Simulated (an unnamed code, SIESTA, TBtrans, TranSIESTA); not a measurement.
# Transport through Pb chain with one Ti atom in line (relaxed at zero bias, lead layers held)

Aim: how much does the transmission of Pb chain with one Ti atom in line (relaxed at zero bias, lead layers held) hang on the level of theory, and what does each level cost? The current runs along the third cell vector; the first and last atoms are layers of the leads.

Method: PBE, numerical atomic orbitals (DZP), PseudoDojo norm-conserving files converted to PSML; other levels are named step by step, in the first sound run; inputs show where later runs differ, in SIESTA 5.4.2, the unnamed code, TranSIESTA 5.4.2 and TBtrans 5.4.2.

### Step 1. The structure

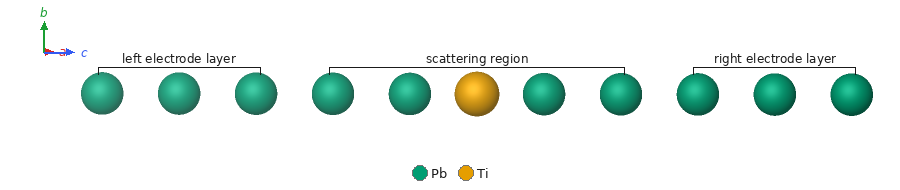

Start, viewed from the side, with the c axis across the page; lead teal, titanium orange.

The cell holds 11 atoms: 10 Pb and 1 Ti. Cell: a = 9.000 Å, b = 9.000 Å, c = 31.158 Å, α = 90.0°, β = 90.0°, γ = 90.0°. Regions: left electrode layer, 3 atoms (3 Pb); scattering region, 5 atoms (4 Pb and 1 Ti); right electrode layer, 3 atoms (3 Pb). Vacuum lies along a and b. The structure's axis is c.

Coordinates:

```cif
data_structure
_symmetry_space_group_name_H-M 'P 1'
_symmetry_Int_Tables_number 1
_cell_length_a 9.0000
_cell_length_b 9.0000
_cell_length_c 31.1578
_cell_angle_alpha 90.000
_cell_angle_beta 90.000
_cell_angle_gamma 90.000
_cell_volume 2523.78
loop_
_atom_site_label
_atom_site_type_symbol
_atom_site_fract_x
_atom_site_fract_y
_atom_site_fract_z
_atom_site_occupancy
Pb1 Pb 0.50000 0.50000 0.04654 1
Pb2 Pb 0.50000 0.50000 0.13961 1
Pb3 Pb 0.50000 0.50000 0.23269 1
Pb4 Pb 0.50000 0.50000 0.32576 1
Pb5 Pb 0.50000 0.50000 0.41884 1
Ti6 Ti 0.50000 0.50000 0.50000 1
Pb7 Pb 0.50000 0.50000 0.58116 1
Pb8 Pb 0.50000 0.50000 0.67424 1
Pb9 Pb 0.50000 0.50000 0.76731 1
Pb10 Pb 0.50000 0.50000 0.86039 1
Pb11 Pb 0.50000 0.50000 0.95346 1
```

### Step 2. Relaxing the channel

Contact distances set the coupling to the leads, so they are relaxed before any transport step; the lead layers are held so that they stay copies of the electrode cell.

Input file RELAX.fdf:

```
SystemLabel RELAX
NumberOfAtoms 11
NumberOfSpecies 2
%block ChemicalSpeciesLabel
  1 82 Pb
  2 22 Ti
%endblock ChemicalSpeciesLabel
LatticeConstant 1.0 Ang
%block LatticeVectors
  9.000000 0.000000 0.000000
  0.000000 9.000000 0.000000
  0.000000 0.000000 31.157800
%endblock LatticeVectors
AtomicCoordinatesFormat Ang
%block AtomicCoordinatesAndAtomicSpecies
  4.500000 4.500000 1.450000 1
  4.500000 4.500000 4.350000 1
  4.500000 4.500000 7.250000 1
  4.500000 4.500000 10.150000 1
  4.500000 4.500000 13.050000 1
  4.500000 4.500000 15.578900 2
  4.500000 4.500000 18.107800 1
  4.500000 4.500000 21.007800 1
  4.500000 4.500000 23.907800 1
  4.500000 4.500000 26.807800 1
  4.500000 4.500000 29.707800 1
%endblock AtomicCoordinatesAndAtomicSpecies
XC.Functional GGA
XC.Authors PBE
PAO.BasisSize DZP
PAO.EnergyShift 0.01 Ry
PAO.SplitNorm 0.15
Mesh.Cutoff 300 Ry
ElectronicTemperature 800 K
Spin non-polarized
MaxSCFIterations 100
SCF.MustConverge false
SCF.DM.Tolerance 0.0002
SCF.H.Tolerance 0.002 eV
SCF.Mixer.Method Pulay
SCF.Mixer.Weight 0.1
SCF.Mixer.History 10
WriteMullikenPop 1
%block kgrid.MonkhorstPack
  1 0 0 0.0
  0 1 0 0.0
  0 0 3 0.0
%endblock kgrid.MonkhorstPack
MD.TypeOfRun Broyden
MD.Steps 40
MD.MaxForceTol 0.05 eV/Ang
MD.MaxDispl 0.15 Ang
Geometry.Must.Converge false
WriteForces true
WriteMDXmol true
%block Geometry.Constraints
  atom [1 -- 3]
  atom [9 -- 11]
%endblock Geometry.Constraints
```

The run is started by

```sh
$ OMP_NUM_THREADS=1 mpirun -n 4 siesta RELAX.fdf > relax.out
```

Output:

```text
[set-up: chosen lines alone; mixer, timer, moment and ruler lines and repeats of a warning are left out throughout]
                           *  WELCOME TO SIESTA  *
reinit: Reading from file RELAX.fdf
reinit: System Label: RELAX
Semicore shell(s) with 10 electrons included in the valence for Pb
Semicore shell(s) with  8 electrons included in the valence for Ti
%block PAO.Basis                 # Define Basis set
# WARNING: This information might be incomplete!
Pb                    4                    # Species label, number of l-shells
 n=6   0   2                         # n, l, Nzeta
   5.458      3.944
   1.000      1.000
 n=6   1   2                         # n, l, Nzeta
   7.641      5.652
   1.000      1.000
 n=5   2   1                         # n, l, Nzeta
   3.677
   1.000
 n=6   2   1                         # n, l, Nzeta
   7.641
   1.000
Ti                    5                    # Species label, number of l-shells
 n=3   0   1                         # n, l, Nzeta
   2.839
   1.000
 n=4   0   2                         # n, l, Nzeta
   7.610      5.692
   1.000      1.000
 n=3   1   1                         # n, l, Nzeta
   3.183
   1.000
 n=4   1   1                         # n, l, Nzeta
   7.610
   1.000
 n=3   2   2                         # n, l, Nzeta
   5.233      3.462
   1.000      1.000
%endblock PAO.Basis
siesta: System type = chain
initatomlists: Number of atoms, orbitals, and projectors:     11   199   198
redata: Spin configuration                          = none
redata: Mesh Cutoff                                 =   300.0000 Ry
redata: Max. number of SCF Iter                     =      100
Total number of electrons:   152.000000
siesta: k-grid: Number of k-points = 2
  [ 1 -- 3 ]
  [ 9 -- 11 ]
                        Begin Broyden opt. move =      0
Attempting to read DM from file... Failed...
InitMesh: MESH = 96 x 96 x 360 = 3317760
InitMesh: Mesh cutoff (required, used) =   300.000   314.456 Ry
[...]
iscf     Eharris(eV)        E_KS(eV)     FreeEng(eV)     dDmax    Ef(eV) dHmax(eV)
   scf:    1   -20723.497497   -20729.338576   -20729.540682  1.699992 -3.203330 18.707859
   scf:    2   -20567.512529   -20688.473321   -20688.726229  1.508875 -3.486437 40.319910
   scf:    3   -20710.753816   -20734.211606   -20734.439490  1.427534 -3.332965 10.002410
   scf:    4   -20737.285565   -20736.238836   -20736.483272  0.076715 -3.396567  5.791968
   scf:    5   -20735.197522   -20736.531098   -20736.826492  0.231996 -3.525590  3.868513
   scf:    6   -20737.329125   -20737.138511   -20737.468146  0.340285 -3.689914  0.619785
   scf:    7   -20737.180809   -20737.173434   -20737.496925  0.025762 -3.691002  0.448472
   scf:    8   -20736.732769   -20737.040065   -20737.383196  0.056723 -3.708326  2.380754
   scf:    9   -20737.002003   -20737.021314   -20737.365520  0.003959 -3.709023  2.536449
   scf:   10   -20735.623166   -20736.828937   -20737.113233  0.172358 -3.666811  4.231286
   scf:   11   -20736.886535   -20736.858032   -20737.143539  0.002304 -3.666710  4.067344
   scf:   12   -20736.721769   -20737.134218   -20737.463670  0.111788 -3.676246  1.495047
[... 107 or more further cycles, with the geometry moves between them ...]
   scf:    5   -20735.759362   -20736.182424   -20736.454397  0.019265 -3.648185  7.191652
   scf:    6   -20737.496608   -20737.318968   -20737.640707  0.117795 -3.671316  0.692337
   scf:    7   -20737.280359   -20737.316250   -20737.646320  0.024995 -3.675634  0.506830
   scf:    8   -20737.303080   -20737.310106   -20737.641119  0.003657 -3.676111  0.689240
   scf:    9   -20737.326802   -20737.326498   -20737.651711  0.017782 -3.673045  0.147912
   scf:   10   -20737.318617   -20737.323868   -20737.646758  0.006558 -3.671833  0.485260
   scf:   11   -20737.319489   -20737.325181   -20737.652122  0.012925 -3.673893  0.067332
   scf:   12   -20737.325589   -20737.325389   -20737.652175  0.000551 -3.673822  0.047805
   scf:   13   -20737.326168   -20737.325805   -20737.652229  0.001116 -3.673676  0.000721
   scf:   14   -20737.325816   -20737.325811   -20737.652229  0.000061 -3.673704  0.002546
   scf:   15   -20737.325960   -20737.325886   -20737.652229  0.000224 -3.673674  0.006495
   scf:   16   -20737.325796   -20737.325842   -20737.652230  0.000148 -3.673697  0.000139
SCF Convergence by DM+H criterion
max |DM_out - DM_in|         :     0.0001479253
max |H_out - H_in|      (eV) :     0.0001391236
SCF cycle converged after 16 iterations
[...]
siesta: E_KS(eV) =           -20737.3258
[...]
Max    0.007530    constrained
[...]
outcoor: Relaxed atomic coordinates (Ang):
[...]
siesta: Final energy (eV):
siesta:  Band Struct. =   -2733.051564
siesta:       Kinetic =   10047.238170
siesta:       Hartree =   13073.708015
siesta:         Edftu =       0.000000
siesta:       Eso     =       0.000000
siesta:    Ext. field =       0.000000
siesta:         Exch. =   -5311.112056
siesta:         Corr. =    -355.934774
siesta:     Bulk bias =       0.000000
siesta:   Exch.-corr. =   -5667.046830
siesta:  Ion-electron =  -35585.773555
siesta:       Ion-ion =   -2605.451641
siesta:       Ekinion =       0.000000
siesta: D3 dispersion =       0.000000
siesta:         Total =  -20737.325842
siesta:         Fermi =      -3.673697
siesta: Atomic forces (eV/Ang):
siesta:      1   -0.000000    0.000000   -0.110561
siesta:      2    0.000000   -0.000000   -0.112112
siesta:      3   -0.000000   -0.000000   -0.025618
siesta:      4    0.000000    0.000000    0.000154
siesta:      5    0.000000    0.000000    0.007529
siesta:      6   -0.000000    0.000000    0.000000
siesta:      7   -0.000000   -0.000000   -0.007530
siesta:      8    0.000000    0.000000   -0.000153
siesta:      9    0.000000   -0.000000    0.025619
siesta:     10   -0.000000    0.000000    0.112112
siesta:     11    0.000000   -0.000000    0.110561
siesta: ----------------------------------------
siesta:    Tot   -0.000000    0.000000   -0.000000
[...]
WARNING: BASIS_ENTHALPY and BASIS_HARRIS_ENTHALPY files are deprecated. They will be removed in future releases.
[...]
Mulliken Atomic Populations:
Atom #   charge [q] valence [e]  Species
     1    -0.002806   14.002806  Pb
     2     0.007100   13.992900  Pb
     3     0.001683   13.998317  Pb
     4    -0.026719   14.026719  Pb
     5    -0.036944   14.036944  Pb
     6     0.115372   11.884628  Ti
     7    -0.036944   14.036944  Pb
     8    -0.026719   14.026719  Pb
     9     0.001683   13.998317  Pb
    10     0.007100   13.992900  Pb
    11    -0.002806   14.002806  Pb
--------------------
 Total     0.000000
[...]
Job completed
Job completed
```

Wall time 2.3 min (4 MPI ranks of Arm Neoverse V1, shared host); peak memory 1.3 GiB.

Relaxation path:

```
step  energy less that of the first step (eV)
   1                                   0.0000
   2                                  -0.0699
   3                                  -0.1196
   4                                  -0.1052
   5                                  -0.1278
```

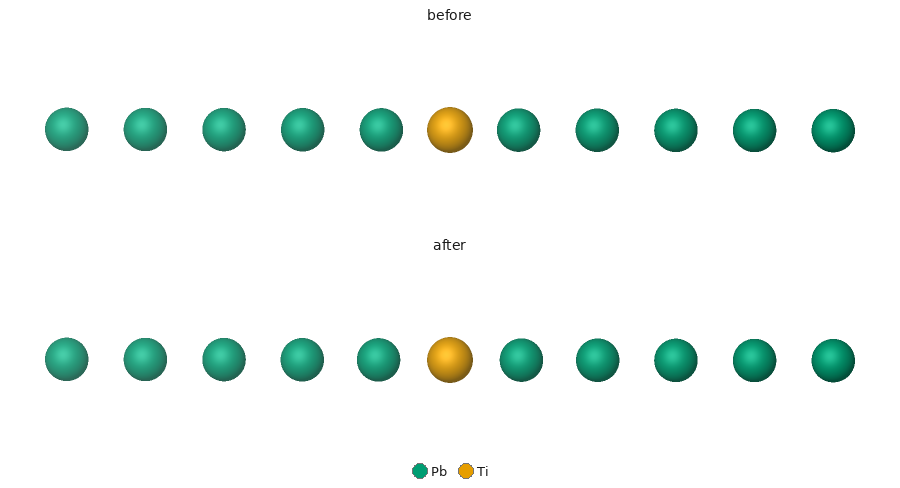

The structure before and after the relaxation, drawn at the same scale.

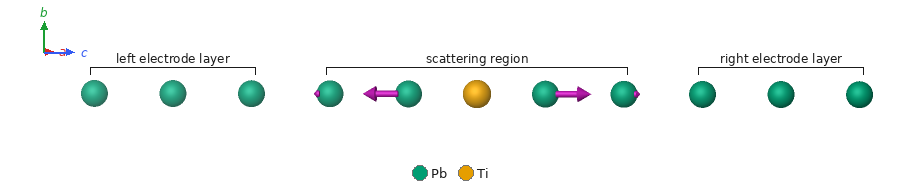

Displacements in the relaxation, exaggerated; the longest in the cell stands for 0.10 Å.

The atoms that moved most (Å):

```
atom     dx     dy      dz  length
 Pb7  0.000  0.000   0.104   0.104
 Pb5  0.000  0.000  -0.104   0.104
 Pb8  0.000  0.000   0.017   0.017
 Pb4  0.000  0.000  -0.017   0.017
```

This step gave:

```
free energy                            : -20737.6522 eV
Fermi energy                           : -3.674 eV
orbitals                               : 199
largest force component on a free atom : 0.00753 eV/Å
geometry steps                         : 6
```

The path lists 5 of the run's 6 geometries; the energy of the last one is missing from the table. From the first geometry to the last the energy changes by -0.129 eV.

(Part 1 of 6 ends here.)

[Logs are printed without paths, hosts, clocks, repeated set-up lines and the standing remarks that a program may print on its own settings, such as how far it seeks lower states.]

[Hosts, paths, dates, database ids (printed as entryN), source tags and the programs' standing remarks are cut or masked in the printed files.]

[The hand estimate by Mott's formula is printed only where it lies within 25 % of the full integral.]
